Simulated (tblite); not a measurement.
# C$_{3}$H$_{6}$OSi: geometry relaxation (part 1 of 3)

- system: C$_{3}$H$_{6}$OSi
- method: GFN2-xTB, R-SCC (tblite 0.8.0)

The geometry comes from this level: PBE0-D4/def2-TZVP.

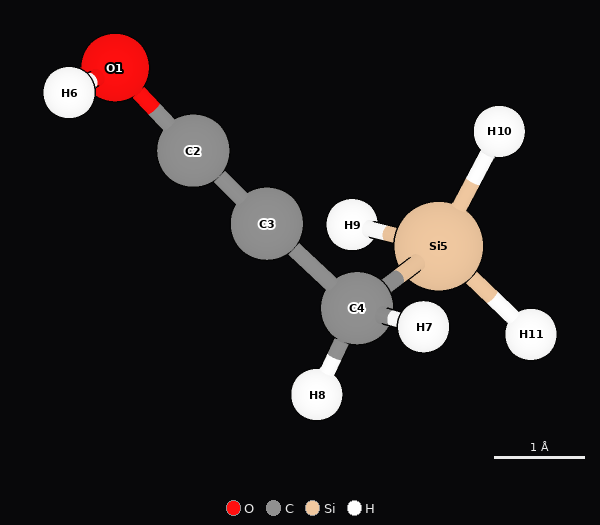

Fig. 1: The starting structure (ball-and-stick view, seen at a tilt; atoms are numbered from 1 in the order of the input).

**Input (calc.py)**
```python
"""GFN2-xTB geometry optimisation"""
import json
import numpy as np
from tblite.interface import Calculator
from tblite.interface import symbols_to_numbers
from scipy.optimize import minimize

symbols = list(map(str, np.loadtxt("geom.xyz", skiprows=2, usecols=0, dtype=str, ndmin=1)))
numbers = np.array(symbols_to_numbers(symbols))
positions = np.loadtxt("geom.xyz", skiprows=2, usecols=(1, 2, 3), ndmin=2) / 0.52917721

calc = Calculator("GFN2-xTB", numbers, positions, charge=0, uhf=0)
calc.set("verbosity", 0)
calc.set("accuracy", 0.01)
last, frames, energies, grads = [None], [], [], []

def fun(x):
    calc.update(x.reshape(-1, 3))
    last[0] = calc.singlepoint(last[0])
    return float(last[0].get('energy')), last[0].get('gradient').ravel()

def show(x):
    e, g = fun(x)
    frames.append(x.reshape(-1, 3).tolist())
    energies.append(e)
    grads.append(g.reshape(-1, 3).tolist())
    print(f"{len(energies) - 1:4d} {e:16.9f} {np.abs(g).max():12.3e} {np.linalg.norm(g):12.3e}")

print("step      energy/Eh       max grad     grad norm")
show(positions.ravel())
opt = minimize(fun, positions.ravel(), jac=True, method="BFGS", callback=show, options={"gtol": 3e-05, "maxiter": 500})
print("converged:", opt.success, "-", opt.message)
fun(opt.x)
res = last[0]
final = opt.x.reshape(-1, 3)
print("final geometry (angstrom)")
for s, p in zip(symbols, final * 0.529177210903):
    print(f"{s:<2} {p[0]:12.6f} {p[1]:12.6f} {p[2]:12.6f}")
print(f"E(total): {res.get('energy') * 627.5095:.8f} kcal/mol")
eps = np.atleast_2d(res.get("orbital-energies")) * 27.211386
occ = np.atleast_2d(res.get("orbital-occupations"))
filled = occ.sum(axis=0) if eps.shape[0] == 1 else occ[0]
homo = np.nonzero(filled > 0.5)[0].max()
print("  MO   occupation   energy/eV")
for i in range(max(0, homo - 4), min(eps.shape[1], homo + 5)):
    print(f"{i + 1:4d} {filled[i]:10.4f} {eps[0, i]:12.4f}")
mu = res.get("dipole") * 2.541746
print(f"dipole: {np.linalg.norm(mu):.4f} D, components " + " ".join(f"{c:.4f}" for c in mu))
q = res.get("charges")
print("Charges:", " ".join(f"{s}{i + 1}={c:+.4f}" for i, (s, c) in enumerate(zip(symbols, q))))
out = {k: np.asarray(res.get(k)).tolist() for k in ("energy", "gradient", "charges", "dipole", "orbital-energies", "orbital-occupations")}
out.update(symbols=symbols, positions=(positions * 0.529177210903).tolist(), final=final.tolist(), frames=frames, step_energies=energies, grads=grads, success=bool(opt.success))
json.dump(out, open("results.json", "w"))
```

**File geom.xyz**
```
11
start geometry
O      0.645200     1.787000     2.591100
C      0.152800     0.949600     1.717000
C     -0.254700     0.197900     0.874200
C     -0.698700    -0.687300    -0.183300
Si     0.405300    -0.497600    -1.705000
H      0.131200     1.753500     3.406000
H     -0.669900    -1.735100     0.135000
H     -1.731300    -0.470800    -0.477500
H      0.347200     0.901000    -2.200100
H      1.807400    -0.841600    -1.358200
H     -0.069100    -1.413800    -2.778600
```

Run as:
```bash
python calc.py
```

**The program's output**
```
step      energy/Eh       max grad     grad norm
   0    -15.197531999    1.410e-02    2.798e-02
   1    -15.198024312    1.023e-02    2.482e-02
   2    -15.198437434    7.810e-03    1.551e-02
   3    -15.198556095    4.312e-03    7.111e-03
   4    -15.198625876    2.676e-03    5.376e-03
   5    -15.198655049    2.251e-03    4.104e-03
   6    -15.198674314    1.429e-03    2.917e-03
   7    -15.198686597    1.031e-03    2.394e-03
   8    -15.198693709    8.906e-04    1.923e-03
   9    -15.198698264    5.701e-04    1.580e-03
  10    -15.198702596    5.417e-04    1.577e-03
  11    -15.198706796    5.432e-04    1.608e-03
  12    -15.198710109    5.069e-04    1.346e-03
  13    -15.198712434    4.004e-04    1.090e-03
  14    -15.198714506    4.403e-04    1.133e-03
  15    -15.198716934    4.944e-04    1.316e-03
  16    -15.198719572    4.686e-04    1.305e-03
  17    -15.198721781    3.711e-04    1.049e-03
  18    -15.198723394    3.150e-04    9.129e-04
  19    -15.198724934    3.967e-04    1.034e-03
  20    -15.198727006    4.943e-04    1.246e-03
  21    -15.198729584    4.939e-04    1.278e-03
  22    -15.198731808    4.010e-04    1.014e-03
  23    -15.198733228    3.702e-04    8.158e-04
  24    -15.198734402    3.127e-04    8.898e-04
  25    -15.198736075    4.166e-04    1.131e-03
  26    -15.198738617    5.462e-04    1.341e-03
  27    -15.198741528    4.662e-04    1.241e-03
  28    -15.198743613    3.188e-04    9.376e-04
  29    -15.198745001    3.780e-04    8.785e-04
  30    -15.198746576    4.101e-04    1.072e-03
  31    -15.198749039    4.881e-04    1.334e-03
  32    -15.198752382    4.769e-04    1.362e-03
  33    -15.198754668    3.325e-04    9.649e-04
  34    -15.198755824    2.289e-04    6.561e-04
  35    -15.198756536    2.051e-04    6.832e-04
  36    -15.198757573    2.954e-04    8.535e-04
  37    -15.198759017    3.185e-04    9.424e-04
  38    -15.198760337    2.612e-04    7.494e-04
  39    -15.198761076    2.235e-04    5.329e-04
  40    -15.198761546    2.076e-04    5.301e-04
  41    -15.198762141    2.308e-04    6.282e-04
  42    -15.198762918    2.333e-04    6.439e-04
  43    -15.198763487    1.490e-04    4.039e-04
  44    -15.198763657    4.026e-05    1.250e-04
  45    -15.198763677    2.931e-05    5.137e-05
converged: True - Optimization terminated successfully.
final geometry (angstrom)
O      0.617795     1.781686     2.628289
C      0.156796     0.952704     1.716740
C     -0.235461     0.209356     0.863067
C     -0.676554    -0.672804    -0.192370
Si     0.424031    -0.501767    -1.746089
H      0.088694     1.729832     3.432339
H     -0.652975    -1.704722     0.167694
H     -1.714490    -0.440713    -0.445101
H      0.353558     0.872292    -2.241540
H      1.801684    -0.855047    -1.405867
H     -0.097678    -1.428018    -2.756562
E(total): -9537.36859542 kcal/mol
  MO   occupation   energy/eV
  10     2.0000     -11.7271
  11     2.0000     -11.5938
  12     2.0000     -11.5755
  13     2.0000     -10.1277
  14     2.0000     -10.0170
  15     0.0000      -4.9053
  16     0.0000      -4.6927
  17     0.0000      -4.6704
  18     0.0000      -3.2388
dipole: 1.7535 D, components -1.3403 -0.6839 0.9003
Charges: O1=-0.3497 C2=+0.0672 C3=-0.1110 C4=-0.1263 Si5=+0.4507 H6=+0.2957 H7=+0.0312 H8=+0.0312 H9=-0.0931 H10=-0.0931 H11=-0.1027
```

**Trajectory as extended XYZ (Å, eV, eV/Å), 43 of the 46 frames kept, from step=0 to step=45**
```
11
Properties=species:S:1:pos:R:3:forces:R:3 step=0 energy=-413.54591
O     0.6452    1.7870    2.5911    0.0510   0.1753   0.2729
C     0.1528    0.9496    1.7170   -0.1779  -0.4037  -0.5233
C    -0.2547    0.1979    0.8742   -0.0755  -0.0285   0.0707
C    -0.6987   -0.6873   -0.1833   -0.1448  -0.0827   0.0906
Si    0.4053   -0.4976   -1.7050    0.6033   0.1562  -0.7248
H     0.1312    1.7535    3.4060    0.0304   0.0516   0.0540
H    -0.6699   -1.7351    0.1350   -0.0205   0.1278   0.1807
H    -1.7313   -0.4708   -0.4775    0.0251   0.0694   0.2082
H     0.3472    0.9010   -2.2001   -0.0048  -0.3509   0.1332
H     1.8074   -0.8416   -1.3582   -0.3604   0.0740  -0.0718
H    -0.0691   -1.4138   -2.7786    0.0741   0.2114   0.3095
11
Properties=species:S:1:pos:R:3:forces:R:3 step=1 energy=-413.55931
O     0.6457    1.7888    2.5939   -0.0606  -0.0889  -0.0782
C     0.1510    0.9455    1.7116    0.2413   0.3745   0.3545
C    -0.2555    0.1976    0.8749   -0.3370  -0.5259  -0.5009
C    -0.7002   -0.6882   -0.1824    0.0101  -0.0136  -0.0425
Si    0.4115   -0.4960   -1.7125    0.3724   0.0990  -0.4419
H     0.1315    1.7540    3.4066   -0.0123   0.0301   0.0833
H    -0.6701   -1.7338    0.1369   -0.0167   0.0869   0.1788
H    -1.7310   -0.4701   -0.4754   -0.0058   0.0723   0.1853
H     0.3472    0.8974   -2.1987   -0.0007  -0.2424   0.0857
H     1.8037   -0.8408   -1.3589   -0.2456   0.0503  -0.0555
H    -0.0683   -1.4116   -2.7754    0.0549   0.1576   0.2315
11
Properties=species:S:1:pos:R:3:forces:R:3 step=2 energy=-413.57055
O     0.6456    1.7898    2.5963   -0.0792  -0.1656  -0.2039
C     0.1518    0.9452    1.7097   -0.0494  -0.1476  -0.2178
C    -0.2606    0.1906    0.8695    0.1143   0.2808   0.3806
C    -0.7018   -0.6893   -0.1818    0.1568  -0.0587  -0.4016
Si    0.4236   -0.4928   -1.7269   -0.0478  -0.0167   0.0489
H     0.1317    1.7550    3.4083   -0.0374   0.0165   0.0987
H    -0.6706   -1.7311    0.1413   -0.0103  -0.0014   0.1433
H    -1.7308   -0.4683   -0.4705   -0.0612   0.0617   0.1129
H     0.3471    0.8901   -2.1960    0.0044  -0.0063  -0.0118
H     1.7962   -0.8393   -1.3605    0.0006  -0.0017  -0.0140
H    -0.0667   -1.4070   -2.7687    0.0094   0.0389   0.0646
11
Properties=species:S:1:pos:R:3:forces:R:3 step=3 energy=-413.57378
O     0.6447    1.7881    2.5942   -0.0930  -0.1102  -0.0664
C     0.1520    0.9449    1.7087    0.0350   0.0162  -0.0266
C    -0.2604    0.1918    0.8716   -0.0347  -0.0188   0.0210
C    -0.7004   -0.6899   -0.1855    0.1360   0.0088  -0.2217
Si    0.4239   -0.4928   -1.7274   -0.0397  -0.0114   0.0455
H     0.1314    1.7552    3.4093    0.0092   0.0135   0.0122
H    -0.6707   -1.7309    0.1430   -0.0062   0.0221   0.1187
H    -1.7314   -0.4676   -0.4691   -0.0311   0.0527   0.1037
H     0.3471    0.8895   -2.1959    0.0051   0.0086  -0.0180
H     1.7957   -0.8392   -1.3608    0.0163  -0.0047  -0.0114
H    -0.0665   -1.4064   -2.7676    0.0030   0.0231   0.0430
11
Properties=species:S:1:pos:R:3:forces:R:3 step=4 energy=-413.57568
O     0.6429    1.7858    2.5928   -0.0584  -0.0404   0.0177
C     0.1525    0.9447    1.7073    0.0355   0.0332   0.0072
C    -0.2613    0.1916    0.8725   -0.0756  -0.1300  -0.1376
C    -0.6978   -0.6900   -0.1905    0.0539   0.0279  -0.0350
Si    0.4245   -0.4926   -1.7282   -0.0220  -0.0015   0.0351
H     0.1314    1.7556    3.4100    0.0144   0.0024  -0.0196
H    -0.6709   -1.7303    0.1460    0.0011   0.0537   0.0739
H    -1.7321   -0.4663   -0.4663    0.0152   0.0361   0.0821
H     0.3472    0.8887   -2.1960    0.0062   0.0288  -0.0260
H     1.7951   -0.8391   -1.3612    0.0374  -0.0085  -0.0078
H    -0.0663   -1.4053   -2.7659   -0.0076  -0.0018   0.0099
11
Properties=species:S:1:pos:R:3:forces:R:3 step=5 energy=-413.57647
O     0.6413    1.7843    2.5923   -0.0275  -0.0137   0.0196
C     0.1529    0.9442    1.7058    0.0092  -0.0013  -0.0186
C    -0.2624    0.1904    0.8720   -0.0419  -0.0910  -0.1158
C    -0.6960   -0.6899   -0.1934   -0.0110   0.0138   0.0493
Si    0.4249   -0.4925   -1.7286   -0.0057   0.0061   0.0224
H     0.1316    1.7559    3.4103   -0.0016  -0.0089  -0.0152
H    -0.6710   -1.7291    0.1486    0.0059   0.0596   0.0430
H    -1.7322   -0.4652   -0.4638    0.0342   0.0248   0.0596
H     0.3473    0.8885   -2.1962    0.0069   0.0365  -0.0285
H     1.7950   -0.8391   -1.3615    0.0454  -0.0094  -0.0062
H    -0.0662   -1.4047   -2.7647   -0.0139  -0.0165  -0.0096
11
Properties=species:S:1:pos:R:3:forces:R:3 step=6 energy=-413.57700
O     0.6399    1.7830    2.5920   -0.0071  -0.0074  -0.0026
C     0.1530    0.9435    1.7040   -0.0118  -0.0269  -0.0351
C    -0.2634    0.1890    0.8707    0.0064  -0.0159  -0.0445
C    -0.6949   -0.6899   -0.1950   -0.0471  -0.0046   0.0735
Si    0.4252   -0.4923   -1.7286    0.0094   0.0110   0.0063
H     0.1316    1.7559    3.4104   -0.0184  -0.0197  -0.0085
H    -0.6710   -1.7275    0.1509    0.0080   0.0422   0.0244
H    -1.7318   -0.4640   -0.4612    0.0278   0.0178   0.0360
H     0.3475    0.8888   -2.1968    0.0076   0.0321  -0.0260
H     1.7956   -0.8393   -1.3619    0.0407  -0.0073  -0.0067
H    -0.0663   -1.4044   -2.7640   -0.0156  -0.0213  -0.0167
11
Properties=species:S:1:pos:R:3:forces:R:3 step=8 energy=-413.57752
O     0.6383    1.7812    2.5912    0.0049  -0.0030  -0.0141
C     0.1529    0.9421    1.7016   -0.0097  -0.0092  -0.0022
C    -0.2637    0.1876    0.8685    0.0397   0.0458   0.0251
C    -0.6954   -0.6900   -0.1945   -0.0221  -0.0094   0.0182
Si    0.4256   -0.4918   -1.7282    0.0152   0.0070  -0.0120
H     0.1307    1.7551    3.4102   -0.0260  -0.0297  -0.0160
H    -0.6707   -1.7250    0.1542    0.0041  -0.0139   0.0204
H    -1.7309   -0.4622   -0.4576   -0.0194   0.0140   0.0067
H     0.3480    0.8903   -2.1983    0.0086   0.0050  -0.0133
H     1.7976   -0.8396   -1.3625    0.0122   0.0007  -0.0111
H    -0.0670   -1.4050   -2.7639   -0.0074  -0.0073  -0.0019
11
Properties=species:S:1:pos:R:3:forces:R:3 step=9 energy=-413.57765
O     0.6380    1.7808    2.5908    0.0067   0.0049  -0.0011
C     0.1527    0.9419    1.7012   -0.0001   0.0085   0.0175
C    -0.2632    0.1878    0.8680    0.0278   0.0292   0.0117
C    -0.6959   -0.6901   -0.1938    0.0014  -0.0024  -0.0084
Si    0.4259   -0.4915   -1.7282    0.0076   0.0014  -0.0103
H     0.1301    1.7544    3.4097   -0.0225  -0.0285  -0.0197
H    -0.6705   -1.7246    0.1553    0.0007  -0.0240   0.0212
H    -1.7310   -0.4615   -0.4567   -0.0293   0.0117   0.0037
H     0.3483    0.8909   -2.1990    0.0088  -0.0050  -0.0087
H     1.7985   -0.8397   -1.3628    0.0017   0.0035  -0.0126
H    -0.0674   -1.4054   -2.7641   -0.0028   0.0007   0.0066
11
Properties=species:S:1:pos:R:3:forces:R:3 step=10 energy=-413.57777
O     0.6378    1.7805    2.5905    0.0085   0.0139   0.0144
C     0.1527    0.9418    1.7012    0.0086   0.0208   0.0278
C    -0.2624    0.1883    0.8676    0.0118   0.0051  -0.0103
C    -0.6965   -0.6902   -0.1931    0.0188   0.0037  -0.0254
Si    0.4262   -0.4913   -1.7283   -0.0032  -0.0047  -0.0041
H     0.1292    1.7532    3.4090   -0.0184  -0.0244  -0.0181
H    -0.6703   -1.7245    0.1566   -0.0031  -0.0209   0.0175
H    -1.7314   -0.4608   -0.4557   -0.0263   0.0066   0.0040
H     0.3487    0.8913   -2.1997    0.0088  -0.0124  -0.0050
H     1.7993   -0.8398   -1.3633   -0.0063   0.0057  -0.0136
H    -0.0677   -1.4057   -2.7641    0.0010   0.0068   0.0126
11
Properties=species:S:1:pos:R:3:forces:R:3 step=11 energy=-413.57788
O     0.6377    1.7804    2.5905    0.0083   0.0189   0.0248
C     0.1527    0.9419    1.7014    0.0136   0.0230   0.0238
C    -0.2614    0.1889    0.8670    0.0000  -0.0126  -0.0264
C    -0.6968   -0.6903   -0.1928    0.0241   0.0066  -0.0279
Si    0.4266   -0.4911   -1.7286   -0.0136  -0.0096   0.0038
H     0.1279    1.7517    3.4081   -0.0152  -0.0178  -0.0102
H    -0.6702   -1.7247    0.1582   -0.0066  -0.0064   0.0083
H    -1.7322   -0.4599   -0.4547   -0.0110  -0.0014   0.0058
H     0.3492    0.8916   -2.2005    0.0085  -0.0167  -0.0024
H     1.8000   -0.8397   -1.3640   -0.0112   0.0068  -0.0136
H    -0.0681   -1.4059   -2.7639    0.0030   0.0091   0.0140
```

Cost: the tblite run behind this (11 atoms in its input) needed 1.4 s on one thread of Intel Xeon at 2.7 GHz. The host was shared with other jobs, which can slow a run.
